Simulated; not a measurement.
# SiGePH (quintet): trial inputs and their diagnosis

2 inputs are run for SiGePH (quintet) as typed; the log has to tell whether the result can be used and what must change.

Computed with an electronic-structure code, Gaussian basis. Level: the settings change from run to run.

40 further runs of the same task are left out: 31 that didn't finish, 9 set aside as unsound or not needed.

## Step 1: The geometry

The geometry is a PBE0/def2-TZVP stationary point (not a proven minimum) of the parent state, kept for this charge and spin. No spin-orbit coupling is included. The filled d shell of Ge may be among the frozen orbitals whatever the setting's name suggests; the logs give the count.

4 atoms, charge 0, spin multiplicity 5.

Atoms are counted from 1 here; the program's logs count them from 0.

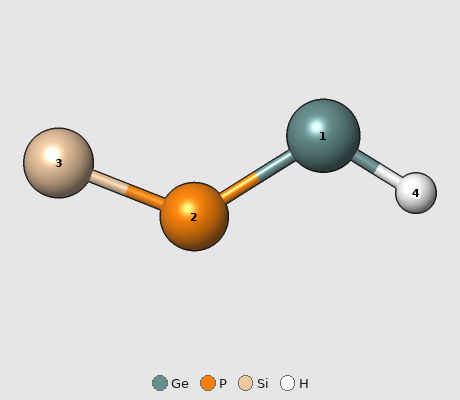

The geometry (germanium teal, phosphorus orange, silicon light orange, hydrogen white); atoms are numbered from 1 in the order of the file.

## Step 2: Input 1

The input, in.yaml:

```yaml
crystal:
  periodic: [false, false, false]
  atoms:
    - {symbol: Ge, position_ang: [0.000000, -0.172202, 1.263382]}
    - {symbol: P, position_ang: [0.000000, 0.697126, -0.738240]}
    - {symbol: Si, position_ang: [0.000000, -0.353525, -2.541309]}
    - {symbol: H, position_ang: [0.000000, 0.838387, 2.448523]}
basis:
  gaussian: {orbitals: cc-pVDZ}
magnetization: {spin_polarized: false, initial_magnetization: 4}
hamiltonian: {xc: pbe0}
correlation: {method: sc_nevpt2, electrons: outside_noble_gas, active_space: {window: {electrons: 6, orbitals: 6}}}
```

On the command line:

```
> dft run in.yaml --threads 1 --pin off --events-out ev --progress --plain --max-ram 2393MiB
```

The log of the run:

```text
Error: invalid value for `correlation.active_space`: it starts from restricted Hartree–Fock orbitals; set hamiltonian.xc: hf without magnetization.spin_polarized
```

It took 0.04 s on 1 thread of Intel Xeon at 2.50GHz, shared host.

Diagnosis: The run was refused. An active space is asked on a functional's orbitals. Fix: start from Hartree-Fock.

## Step 3: Input 2

The input, in.yaml:

```yaml
crystal:
  periodic: [false, false, false]
  atoms:
    - {symbol: Ge, position_ang: [0.000000, -0.172202, 1.263382]}
    - {symbol: P, position_ang: [0.000000, 0.697126, -0.738240]}
    - {symbol: Si, position_ang: [0.000000, -0.353525, -2.541309]}
    - {symbol: H, position_ang: [0.000000, 0.838387, 2.448523]}
basis:
  gaussian: {orbitals: aug-cc-pVDZ}
magnetization: {spin_polarized: false, initial_magnetization: 5}
correlation: {active_space: {ras: {orbitals: [4, 5, 66], electrons: 13, max_holes: 2, max_particles: 2}, fixed_orbitals: true}}
```

Same command.

The log of the run:

```text
Error: a molecule whose nuclei and cores have a total charge of 62 cannot have a net charge of 0 together with 5 unpaired electrons
```

It took 0.11 s on 1 thread of Intel Xeon at 2.50GHz, shared host.

Diagnosis: The run was refused. The number of unpaired electrons doesn't fit the electron count. Fix: make charge and initial_magnetization agree.

## Step 4: How the runs ended

| input | level | ended | cause | time |
| --- | --- | --- | --- | --- |
| 1 | NEVPT2(6,6)/cc-pVDZ | refused | an active space is asked on a functional's orbitals | 0.04 s |
| 2 | CISD/aug-cc-pVDZ | refused | the number of unpaired electrons doesn't fit the electron count | 0.11 s |

2 refused.
